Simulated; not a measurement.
# Single-point calculation of Ir₂O₃

- system: Ir₂O₃ (R-3m, 5 atoms in the cell)
- method: DFT PBE, scalar-relativistic, plane waves, PAW, spin-polarised

The structure was made by swapping elements on the sites of another compound; it need not be a known phase. It belongs to a series of runs on one base structure; here: tetradymite type (R-3m, No. 166). Figures and captions count atoms from 1; the log counts them from 0 in places.

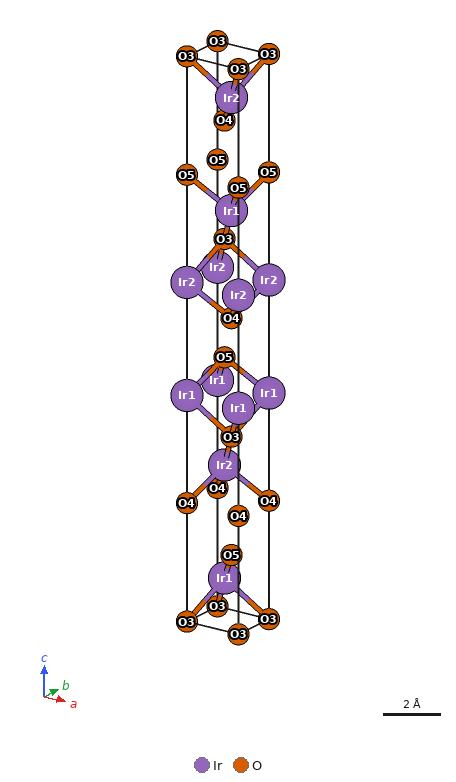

Figure 1. The structure as given in the input (ball-and-stick view of the cell 3 times as large as that of the calculation, set on its symmetry axes, seen slightly off an axis; atoms are numbered from 1 in the order of the input).

**Key numbers**

```csv
quantity,value
outcome,converged
space group (tolerance 0.01 Å),R-3m (166)
electrons treated,52
free energy,−25564.3367 eV
Fermi energy,18.497 eV
gap on the k-point mesh,0.33 eV
net moment of the cell,0.00 μB
integrated absolute moment,0.00 μB
pressure,22.78 GPa
largest force (length of the vector),5.108 eV/Å
hardware,"1 thread of AMD EPYC (Zen 3), 192 GiB of memory available, shared host"
wall time,14 s
peak memory,0.41 GiB
```

**Remarks**

Warnings of the run: some starting moments were not kept. Spin–orbit coupling is left out, which matters for Ir. The cell is under a pressure of 23 GPa at this level, so it is not at its equilibrium volume.

**Input**
```yaml
crystal:
  lattice:
    - [1.4619253112, 0.844042972, 6.7767653873]
    - [-1.4619253112, 0.844042972, 6.7767653873]
    - [0.0, -1.6880859439, 6.7767653873]
  atoms:
    - { symbol: Ir, position: [0.4, 0.4, 0.4], spin: 1.0 }
    - { symbol: Ir, position: [0.6, 0.6, 0.6], spin: 1.0 }
    - { symbol: O, position: [0.0, 0.0, 0.0] }
    - { symbol: O, position: [0.2095, 0.2095, 0.2095] }
    - { symbol: O, position: [0.7905, 0.7905, 0.7905] }
basis:
  ecutwfc: 420
kpoints:
  mp_grid: { grid: [6, 6, 6] }
hamiltonian:
  xc: pbe
scf:
  occupations: { method: gaussian, width: 0.1 }
  lower_state_search: "off"
output:
  forces: true
  stress: true
  eigenvalues: true
  populations: true
magnetization:
  spin_polarized: true
```

Launch command:
```bash
dft run input.yaml --threads 1 --pin off --max-ram 2560MiB --backend cpu --events-out ev --progress --plain --runs-dir out
```

**Log**
```
basis.fft_grid_basis auto: the FFT boxes are laid along the combinations [[1, 0, -1], [0, 1, -1], [0, 0, 1]] of the cell's own vectors, 2.924, 2.924 and 6.984 Å long. The dense box has 20×20×48 points. Along the cell's own vectors, as sized, it would have 48×48×48, 5.76 times as many. Of the 12 symmetry operations that the crystal satisfies within crystal.symmetry.tolerance (time reversal apart; of a slab, those that keep its plane) the dense box along the cell's own vectors carries 12, and the one as laid loses 8 of those. basis.fft_grid_basis: typed keeps the cell's own vectors: state it where this run's energies or levels are differenced outside the engine with another run's, or held beside a run that keeps those vectors.
Engine: dft, x86_64-unknown-linux-gnu
Pseudopotentials: kind: paw
Pseudopotential: Ir, paw, valence charge 17, recommended cutoff 420 eV (normal), Ir.paw
Pseudopotential: O, paw, valence charge 6, recommended cutoff 420 eV (normal), O.paw
Functional definition: PBE
  parameter kappa = 0.804
  parameter beta = 0.06672455060314922
  exchange = pbe_x(kappa = kappa, mu = beta*pi^2/3)
  correlation = pbe_c(beta = beta)
Crystal: 5 atoms, lattice volume = 50.172 Å³
Basis set: ecut = 420 eV, 977 PW (Γ), FFT grids on a1−a3, a2−a3, a3, exchange–correlation on 40×40×96 points (8 copies of the dense FFT grid, shifted against one another)
Bands: 33, of which v1, the nominal top of the filled ones, is band 26 counted from 1 (25 counted from 0)
Symmetry: 12 space group operations
Space group: R-3m (ITA 166), of the structure as read, at distance tolerance 3.7e-5 Å
Magnetic group: BNS 166.97 (UNI 1327), of the structure as read, at distance tolerance 3.7e-5 Å
k-points: 32 of 216
Non-local potential: Ir, projectors of the file, l = 0: 3, l = 1: 2, l = 2: 2, l = 3: 1
Non-local potential: O, projectors of the file, l = 0: 2, l = 1: 2, l = 2: 1
PAW form: soft (Blöchl's): semilocal exchange-correlation on the pseudo side does not see the compensation charge
PAW one-centre angular grid: Ir, 590 points (default); XC on 64 Gauss nodes
PAW one-centre angular grid: O, 110 points (default); XC on 64 Gauss nodes
Initial density: superposition of atomic densities (chi_scale 0.1, normalization cell, long waves kept (reshape's long-wave potential 0.82 eV rms))
Starting moments: Σ|m| = 2 μB on 2 of 5 sites
Initial wavefunctions: pseudopotential atomic-orbital guess
Functional: x = pbe(κ = 0.804, μ = 0.2195149727645171), c = pbe(β = 0.06672455060314922)
SCF iter   1: F=—  HF=-25568.437070 eV  |F-HF|=—  |Δ(HF+E_count)|=         —  Δρ=1.29e-1 (↑9.41e-2 ↓1.29e-1)  dr2=4.07e1  dr2_m=8.64e-1  M=0.009 μB ∫|m|=0.342 μB  β_m=0.30  ethr=3.10e-3  ⟨swp⟩=6.0  Hψ=8288  notcnv=0
preconditioner: auto → none  [insulator: Δε(μ)=0.180 eV  Ē_g=11.214 eV  σ=0.100 eV  W_gap=0.58  n_scr=16 (ndim 8)  ℏωp=31.5 eV  f_vac=0.000  D(μ)=0.16/eV (n_scr^D=0)  ε∞_Penn≈8.9]
SCF iter   2: F=—  HF=-25574.904352 eV  |F-HF|=—  |Δ(HF+E_count)|=    6.47e0  Δρ=1.40e-1 (↑1.40e-1 ↓1.27e-1)  dr2=7.17e1  dr2_m=1.56e-1  M=0.868 μB ∫|m|=0.885 μB  β_m=0.30  ethr=3.10e-3  ⟨swp⟩=4.0  Hψ=5611  notcnv=0  defer=101
preconditioner: auto → Kerker (q_TF=auto, 2.745 Å⁻¹)  [metal: Δε(μ)=0.009 eV  Ē_g=12.396 eV  σ=0.100 eV  W_gap=0.05  n_scr=16 (ndim 8)  ℏωp=31.5 eV  f_vac=0.000  D(μ)=4.86/eV (n_scr^D=50)]
spin=Collinear: Kerker preconditioning applied to the charge; magnetization (m = ρ↑ − ρ↓) channel mixes plain (no charge-response kernel on spin).
SCF iter   3: F=—  HF=-25564.621075 eV  |F-HF|=—  |Δ(HF+E_count)|=    1.03e1  Δρ=5.43e-2 (↑5.37e-2 ↓5.43e-2)  dr2=3.33e0  dr2_m=3.09e-1  M=0.071 μB ∫|m|=0.228 μB  β_m=0.30  ethr=3.10e-3  ⟨swp⟩=3.0  Hψ=4453  notcnv=0  defer=96
SCF iter   4: F=—  HF=-25564.610425 eV  |F-HF|=—  |Δ(HF+E_count)|=   1.06e-2  Δρ=4.24e-2 (↑3.02e-2 ↓4.24e-2)  dr2=2.94e0  dr2_m=1.73e-1  M=0.000 μB ∫|m|=0.179 μB  β_m=0.30  ethr=3.10e-3  ⟨swp⟩=2.2  Hψ=3348  notcnv=0  defer=110
SCF iter   5: F=—  HF=-25564.338488 eV  |F-HF|=—  |Δ(HF+E_count)|=   2.72e-1  Δρ=1.97e-2 (↑1.97e-2 ↓1.36e-2)  dr2=3.00e-1  dr2_m=8.79e-2  M=0.014 μB ∫|m|=0.136 μB  β_m=0.30  ethr=3.10e-3  ⟨swp⟩=2.0  Hψ=3006  notcnv=0  defer=106
SCF iter   6: F=—  HF=-25564.322046 eV  |F-HF|=—  |Δ(HF+E_count)|=   1.64e-2  Δρ=1.16e-2 (↑1.16e-2 ↓9.52e-3)  dr2=2.88e-2  dr2_m=4.68e-2  M=0.004 μB ∫|m|=0.107 μB  β_m=0.30  ethr=5.76e-4  ⟨swp⟩=2.2  Hψ=2808  notcnv=0  defer=106
SCF iter   7: F=—  HF=-25564.345560 eV  |F-HF|=—  |Δ(HF+E_count)|=   2.35e-2  Δρ=1.16e-2 (↑8.04e-3 ↓1.16e-2)  dr2=1.59e-1  dr2_m=2.47e-2  M=0.000 μB ∫|m|=0.086 μB  β_m=0.30  ethr=5.54e-5  ⟨swp⟩=2.3  Hψ=3632  notcnv=0  defer=106
Mixer restart at iter 7: flushing history
spin-set hold released at iteration 7 (site moments contracting): the magnetisation degrees of freedom join the quasi-Newton model from the next iteration; the mixer history was flushed
SCF iter   8: F=—  HF=-25564.336344 eV  |F-HF|=—  |Δ(HF+E_count)|=   9.22e-3  Δρ=6.61e-3 (↑5.31e-3 ↓6.61e-3)  dr2=3.27e-2  dr2_m=1.31e-2  M=0.001 μB ∫|m|=0.068 μB  β_m=0.44  ethr=5.54e-5  ⟨swp⟩=1.4  Hψ=2719  notcnv=0  defer=104
SCF iter   9: F=—  HF=-25564.337276 eV  |F-HF|=—  |Δ(HF+E_count)|=   9.32e-4  Δρ=2.83e-3 (↑2.44e-3 ↓2.83e-3)  dr2=1.15e-2  dr2_m=2.59e-3  M=0.000 μB ∫|m|=0.040 μB  β_m=0.55  ethr=5.54e-5  ⟨swp⟩=1.0  Hψ=2062  notcnv=0  defer=104
SCF iter  10: F=—  HF=-25564.336942 eV  |F-HF|=—  |Δ(HF+E_count)|=   3.33e-4  Δρ=6.58e-4 (↑6.58e-4 ↓6.22e-4)  dr2=2.27e-3  dr2_m=9.39e-5  M=-0.000 μB ∫|m|=0.011 μB  β_m=0.72  ethr=2.21e-5  ⟨swp⟩=1.2  Hψ=2086  notcnv=0  defer=104
SCF iter  11: F=—  HF=-25564.336792 eV  |F-HF|=—  |Δ(HF+E_count)|=   1.51e-4  Δρ=4.54e-4 (↑4.09e-4 ↓4.54e-4)  dr2=1.09e-3  dr2_m=1.15e-5  M=-0.000 μB ∫|m|=0.002 μB  β_m=0.71  ethr=4.36e-6  ⟨swp⟩=2.5  Hψ=3134  notcnv=0  defer=104
SCF iter  12: F=—  HF=-25564.336686 eV  |F-HF|=—  |Δ(HF+E_count)|=   1.05e-4  Δρ=2.14e-4 (↑2.14e-4 ↓1.02e-4)  dr2=2.50e-5  dr2_m=7.79e-6  M=-0.000 μB ∫|m|=0.003 μB  β_m=0.86  ethr=2.10e-6  ⟨swp⟩=2.2  Hψ=2637  notcnv=0  defer=104
SCF iter  13: F=—  HF=-25564.336677 eV  |F-HF|=—  |Δ(HF+E_count)|=   8.84e-6  Δρ=5.51e-5 (↑3.90e-5 ↓5.51e-5)  dr2=5.97e-6  dr2_m=6.13e-7  M=0.000 μB ∫|m|=0.001 μB  β_m=0.93  ethr=4.82e-8  ⟨swp⟩=1.9  Hψ=2748  notcnv=0  defer=104
SCF iter  14: F=—  HF=-25564.336678 eV  |F-HF|=—  |Δ(HF+E_count)|=   5.96e-7  Δρ=1.49e-5 (↑1.49e-5 ↓5.41e-6)  dr2=1.39e-7  dr2_m=3.19e-8  M=0.000 μB ∫|m|=0.000 μB  β_m=0.96  ethr=1.15e-8  ⟨swp⟩=2.0  Hψ=2946  notcnv=0  defer=104
iter 15 did not close the SCF: its close was put off for a magnetic moment that had not settled (scf_convergence_deferred on its scf_iter line)
SCF iter  15: F=-25564.336678 eV  HF=-25564.336678 eV  |F-HF|=1.43e-9  |Δ(HF+E_count)|=   2.71e-8  Δρ=2.48e-6 (↑1.64e-6 ↓2.48e-6)  dr2=1.97e-9  dr2_m=1.51e-9  M=0.000 μB ∫|m|=0.000 μB  β_m=0.98  ethr=1.92e-10  ⟨swp⟩=10.0  Hψ=8446  notcnv=0
SCF iter  16: F=-25564.336678 eV  HF=-25564.336678 eV  |F-HF|=1.27e-10  |Δ(HF+E_count)|=   2.13e-9  Δρ=4.18e-7 (↑3.57e-7 ↓4.18e-7)  dr2=1.67e-10  dr2_m=3.08e-11  M=0.000 μB ∫|m|=0.000 μB  ethr=3.79e-12  ⟨swp⟩=1.0  Hψ=5435  notcnv=0
WARN: the starting moments were not kept: the SCF closed with an absolute magnetisation of 3.8e-6 μB, where they sum to 2 μB in size (2 sites). That is at most 0.1 of that sum. Measured as dr2_m measures the in/out step, that magnetisation stands 6.8e-12 eV from none, at or under the dr2_threshold of 1.0e-7 eV: it is no larger than a step whose dr2_m would equal this threshold. The system may hold no moment; this SCF shows only that its start led to no more than that. To try another start: raise the starting moments (crystal.atoms[].spin, magnetization.per_species, magnetization.initial_magnetization, or on a non-collinear deck that types none of these the spinor_matrix: blocks that start its atoms; where the total moment is fixed, keep their sum and leave initial_magnetization as it is; typed ones take the place of any that the run laid by itself, positive ones on a crystal's lanthanoids without a Hubbard term where scf.initial_density.shell_occupations: [] is typed) or, if the notice of its spin-set hold's release reads "site moments contracting" or "site moments show no strong build", lengthen the hold (scf.mixing.spin_hold: { on: { confirm: 4 } }). Each may lead to a state that holds a moment. A second SCF, from the converged charge density, with the starting moments and any scf.initial_density.shell_occupations laid on it anew, would have followed, and was not run: the deck does not ask for one (magnetization.retry_lost_moments is false, the default). To let it run, set magnetization.retry_lost_moments: true and run the deck again, where that key's refused combinations let it; where memory then withholds it, that run's warning says so.
SCF 1 converged in 16 iterations: F = -25564.336678 eV  dr2 = 1.67e-10
  greatest PAW one-centre occupation: 1.000 electrons in one spin orbital (limit 2), on the Ir atom at site 1 (counted from 0), in its partial waves of l = 0
```

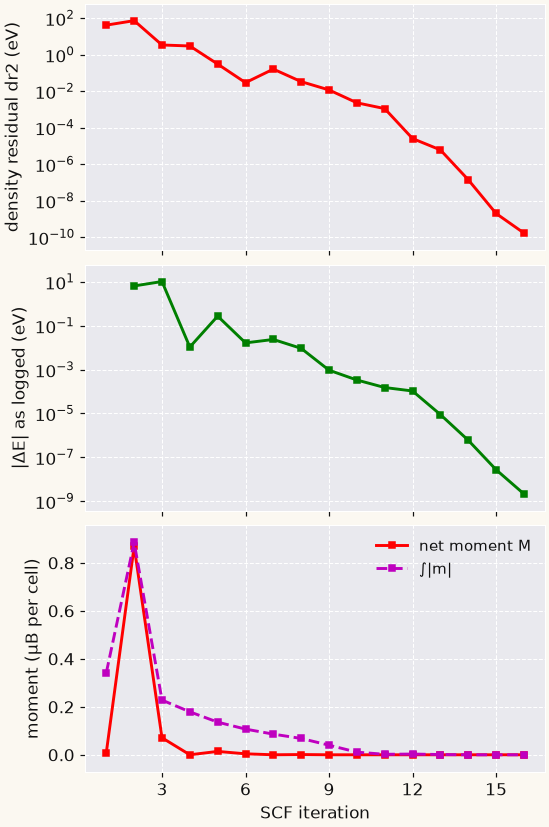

Figure 2. Convergence of the self-consistent field: density residual dr2, size of the energy change and magnetic moment against the SCF iteration. The residual comes down, with one marked jump up, by a factor of about 6, at step 7. The net moment starts and ends at 0.0 μB per cell, with excursions between 0.0 and 0.9 on the way, and ∫|m| falls to zero.

```
SCF converged after 16 iterations
Magnetization: 0.0000 μB (26.0000 up, 26.0000 down)
Absolute magnetization: 0.0000 μB (∫|ρ↑−ρ↓|, with the PAW one-centre terms)
Spin contamination: 0.0000 ħ² per cell (⟨S²⟩ above its minimum at these occupations)
Per-site moments (μB) at R_I (Å): [(1.9766593476597975e-7, 0.8454115268177969), (1.976659346696167e-7, 0.8454115268177969), (-1.4202059352668247e-6, 0.893004492675834), (9.477531991799669e-8, 0.8454115268177969), (9.477531990640116e-8, 0.8454115268177969)]
Free energy (F): -25564.336678 eV
Harris-Foulkes:  -25564.336678 eV  (|F-HF|=1.27e-10)
Internal energy: -25564.336482 eV  (E = F + TS)
E sigma→0 (E₀):  -25564.336580 eV
Entropy (-TS):   -0.000196 eV (-0.039 meV/atom)
Fermi energy:    18.497140 eV
--- Per-component energies (eV) ---
  E_band       = -275.886541
  E_kinetic    = 1780.058743
  E_local      = -3695.543807  (includes V_loc(G=0)·N_el)
  E_nonlocal   = 294.447237
  E_hartree    = 1398.718138
  E_xc         = -755.701241
  E_vxc        = -880.620994  (∫ρ·V_xc dr)
  E_paw        = -18921.712661  (= ΣΔE_a)
  E_vpaw       = -571.671138  (= ΣTr[D̂ρ^β])
  E_aug_tail   = 0.007180  (compensation charges beyond the density's cutoff)
  E_ewald      = -5664.610072
  E_smearing   = -0.000196  (= −TS)
  E_closure    = -0.000000  (closes the sum)
  Σ components = -25564.336678   (vs F -25564.336678, Δ=0.00e0)
--- Forces (eV/Å), atoms counted from 1 ---
  atom   1  Ir    -0.00000000     0.00000000     5.10792899
  atom   2  Ir     0.00000000    -0.00000000    -5.10792899
  atom   3  O      0.00000000     0.00000000    -0.00000000
  atom   4  O      0.00000000     0.00000000     3.35466882
  atom   5  O     -0.00000000    -0.00000000    -3.35466882
  max |Σ_I F_I| component: 8.88e-16 eV/Å
--- Stress (GPa, compression-positive) ---
       25.524714       0.000000       0.000000
        0.000000      25.524714      -0.000000
        0.000000      -0.000000      17.304907
  P = ⅓ Tr σ = 22.7848 GPa (227.848 kbar)
--- Band table (eV; the first three rows and the last of 64) ---
  k-point 0 ↑: bands = ["-74.2924", "-74.2891", "-31.3406", "-31.2478", "-31.1192", "-31.1192", "-31.1127", "-31.1127", "-3.7941", "-2.1039", "-1.4467", "8.8213", "10.4010", "10.6555", "10.6555", "12.0361", "12.0361", "14.1781", "14.1781", "14.3186", "15.6632", "15.6632", "15.9708", "16.3527", "16.3527", "17.5877", "18.6349", "18.6349", "19.0550", "20.8726", "20.8726", "23.7895", "24.9102"]
  k-point 1 ↑: bands = ["-74.2881", "-74.2852", "-31.3222", "-31.2445", "-31.1956", "-31.1905", "-31.1395", "-31.1297", "-3.4931", "-2.1044", "-1.3257", "8.8639", "9.9861", "10.7548", "11.3467", "11.9842", "12.3724", "12.5666", "13.3278", "13.7768", "15.4892", "16.1978", "16.3435", "16.6967", "16.8018", "17.1038", "19.1792", "19.5365", "19.6867", "20.7235", "21.0935", "24.2711", "26.3957"]
  k-point 2 ↑: bands = ["-74.2794", "-74.2775", "-31.3626", "-31.3478", "-31.2778", "-31.2243", "-31.1790", "-31.1647", "-3.0190", "-1.8741", "-1.1772", "8.9706", "9.3135", "10.5845", "10.7143", "11.8929", "12.3700", "12.6782", "13.1106", "13.3153", "15.2179", "16.0557", "17.0217", "17.1874", "17.7882", "17.8363", "19.2573", "19.4221", "20.6265", "20.9683", "23.5161", "24.6677", "28.3552"]
  k-point 31 ↓: bands = ["-74.2923", "-74.2891", "-31.3389", "-31.2495", "-31.1192", "-31.1192", "-31.1126", "-31.1126", "-3.6748", "-2.5147", "-1.1220", "8.2667", "10.5992", "10.5992", "12.0533", "12.2512", "12.2512", "12.6527", "13.9014", "13.9014", "15.6120", "15.6120", "16.4136", "16.4136", "16.5352", "17.1266", "19.0692", "19.0692", "20.1654", "20.5198", "20.5198", "22.5987", "25.1149"]
--- Löwdin populations: 5 sites ---
  site symbol       q [e]    m [muB]
     0     Ir     16.0173     0.0000
     1     Ir     16.0173     0.0000
     2      O      6.7699    -0.0000
     3      O      6.4858     0.0000
     4      O      6.4858     0.0000
  spilling = 0.004305 (of n_electrons = 52.000000)
```

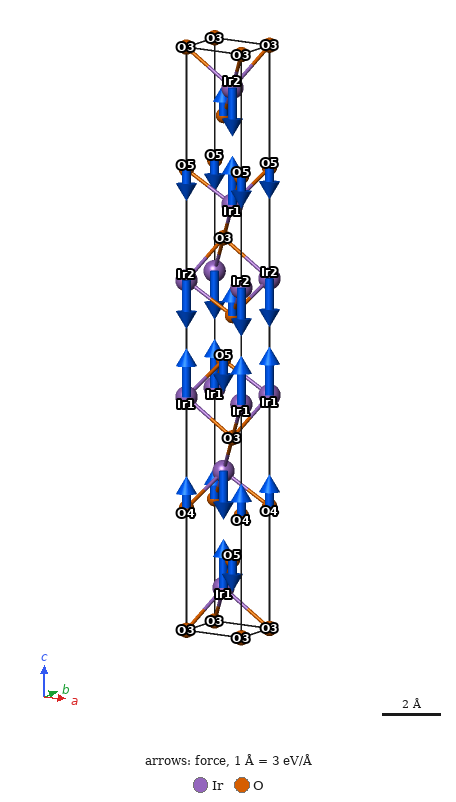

Figure 3. Forces on the atoms as blue arrows (ball-and-stick view of the cell 3 times as large as that of the calculation, set on its symmetry axes, seen slightly off an axis; atoms are numbered from 1 in the order of the input). The largest act on Ir1, Ir2 (5.11 eV/Å); O4, O5 (3.35 eV/Å). The geometry is not a stationary point of this energy.

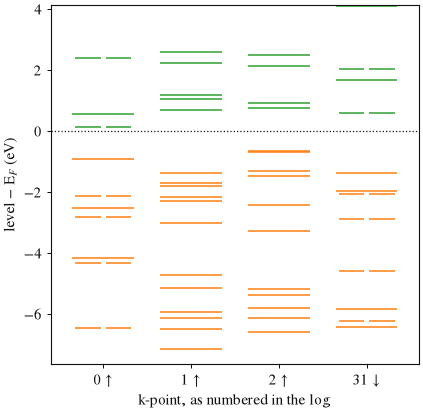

Figure 4. Kohn–Sham levels near the Fermi level (dotted) at the few k-points that the log prints; levels within 0.02 eV of each other stand side by side. Among these points the highest filled and lowest empty levels are 0.80 eV apart; the gap on the full mesh, 0.33 eV, has an edge at a point that isn't printed.
